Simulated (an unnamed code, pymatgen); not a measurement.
**Diffraction from Li₅Zn₂ with Li on site 2 exchanged with Zn on site 1**

Space group R-3m (no. 166), a = 4.5063 Å, c = 19.0856 Å.

```
site  atom    x    y       z
  6c    Zn    0    0  0.9333
  6c    Li  2/3  1/3  0.9782
  6c    Li    0    0  0.7880
  3b    Li  2/3  1/3     5/6
```

A made-up structure: cell and coordinates come from a r2SCAN relaxation of a made-up starting structure.

The pattern is calculated, not measured: kinematic powder X-ray diffraction, neutral independent atoms without anomalous dispersion, Lorentz-polarisation factor of an unpolarised beam without monochromator (pymatgen; isotropic B of 1.04 Å² (Zn) and 1.41 Å² (Li)). In this Laue class inequivalent planes fall at the same angle; a line is named by one strong member, which may differ between radiations.

Radiation: Cu Kα1 X-rays, λ = 1.54056 Å; lines of intensity 0.1 or more. Sites are counted in the order of the table. The series: Li on site 2 exchanged with Zn on site 1. At x = 0.2 the mixed sites hold 0.8 Zn, 0.2 Li (multiplicity 6); 0.8 Li, 0.2 Zn (multiplicity 6), and the other members scale with x.

The cell is held, so positions stay and only intensities move (strongest line of each pattern = 100).

```csv
2θ (°),hkl,x = 0,0.05,0.08,0.1,0.2
13.91,003,12.8,18.4,22.8,26.4,55.6
23.25,101,100.0,100.0,100.0,100.0,100.0
24.62,012,46.5,48.0,49.1,49.9,55.3
28.03,006,15.4,15.1,14.8,14.7,13.5
29.55,104,0.6,1.4,2.2,2.9,9.3
32.79,015,11.8,12.2,12.5,12.7,14.2
39.98,110,42.9,51.0,57.1,61.8,96.5
40.32,107,40.2,48.0,53.7,58.1,91.1
42.53,113,4.3,6.2,7.7,8.9,18.8
42.60,009,4.9,5.0,5.2,5.2,5.8
44.47,018,19.1,19.4,19.6,19.8,20.8
46.76,021,13.7,13.7,13.6,13.6,13.6
47.52,202,6.9,7.2,7.3,7.5,8.2
49.54,116,16.8,16.4,16.2,16.0,14.7
50.49,024,0.1,0.3,0.4,0.6,1.8
52.63,205,2.7,2.8,2.8,2.9,3.2
53.39,1 0 10,2.7,3.5,4.1,4.6,8.4
57.94,0 0 12,0.2,0.2,0.2,0.2,0.3
58.08,027,11.8,14.1,15.8,17.1,26.8
58.14,0 1 11,0.1,<0.1,<0.1,<0.1,<0.1
59.84,119,9.2,9.4,9.6,9.8,10.7
61.33,208,6.2,6.3,6.4,6.5,6.8
63.17,211,9.4,9.4,9.4,9.4,9.4
63.80,122,4.9,5.0,5.2,5.2,5.8
66.27,214,<0.1,0.2,0.3,0.4,1.4
68.09,125,2.1,2.2,2.2,2.3,2.5
68.19,1 0 13,1.7,1.6,1.5,1.5,1.2
68.74,0 2 10,1.1,1.4,1.7,1.9,3.4
72.62,300,5.4,6.4,7.2,7.8,12.2
72.71,1 1 12,0.6,0.6,0.6,0.7,0.7
72.84,217,10.3,12.3,13.7,14.9,23.3
73.53,0 1 14,4.4,5.3,6.0,6.5,10.2
74.37,303,0.6,0.9,1.1,1.3,2.7
74.51,0 0 15,1.1,1.1,1.2,1.2,1.3
```

Among lines that reach an intensity of 2 and stay in both lists, at x = 0.2 104 rises most in proportion (0.6 to 9.3) and 116 falls most (16.8 to 14.7). Each list is scaled to its own strongest line, so a change of that line moves all others; ratios of lines are what counts.

The contrast between Li and Zn is 27 electrons for X-rays and 7.58 fm for neutrons (-1.9 and 5.68 fm).

The same ends with neutrons of λ = 2.0775 Å (isotropic B of 1.59 Å² (Zn) and 2.41 Å² (Li)), 2θ from 0° to 105°, the lines of either list (24 at most); a dash means under 0.1:

```csv
2θ (°),hkl,x = 0,0.2
18.79,003,9.7,44.4
31.53,101,100.0,100.0
33.42,012,47.4,56.5
38.12,006,21.0,20.7
40.23,104,1.3,13.8
44.75,015,16.8,21.3
54.91,110,0.9,2.1
55.39,107,0.7,1.8
58.56,113,6.2,28.2
58.66,009,7.2,8.2
61.37,018,27.7,28.1
64.70,021,24.6,24.6
65.83,202,12.7,15.2
68.80,116,40.3,39.5
70.22,024,0.4,4.7
73.43,205,6.5,8.3
74.58,1 0 10,4.6,15.2
81.55,0 0 12,0.9,1.3
81.78,027,0.5,1.2
81.87,0 1 11,-,1.0
84.55,119,22.7,25.8
86.90,208,15.2,15.4
89.87,211,28.3,28.3
90.89,122,14.9,17.7
```

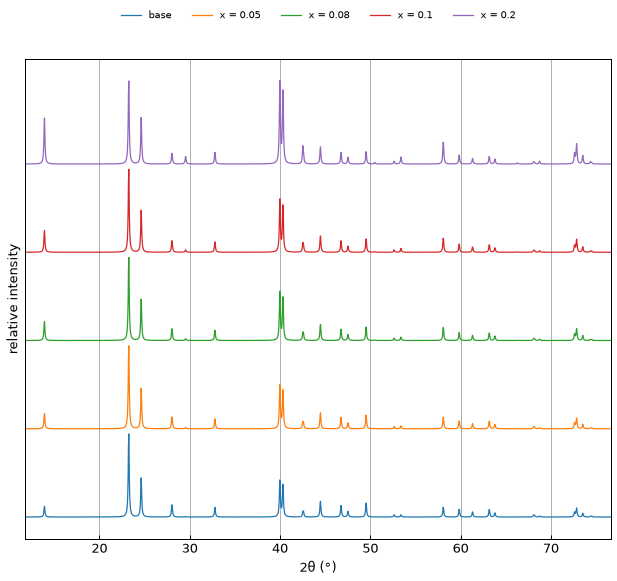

The series, stacked from the base upward.

Wall times in the study that this comes from, which may hold more runs than are used here (Li5Zn2), all on 4 threads of AMD EPYC 9B45 (Zen 5), shared host:

| program | run | level | atoms | k-mesh | cutoff | runs | wall time |
| --- | --- | --- | --- | --- | --- | --- | --- |
| pymatgen | X-ray powder pattern | – | – | – | – | 4 | 0.79 to 0.85 s each |
| pymatgen | neutron powder pattern | – | – | – | – | 2 | 0.88 to 0.91 s each |
| unnamed code | cell relaxation | r2SCAN | 7 | 7×7×7 | 500 eV | 1 | 8.6 s |

[Logs are printed without paths, hosts, clocks, repeated set-up lines and the standing remarks that a program may print on its own settings, such as how far it seeks lower states.]

[A formula made up here can match a known compound.]
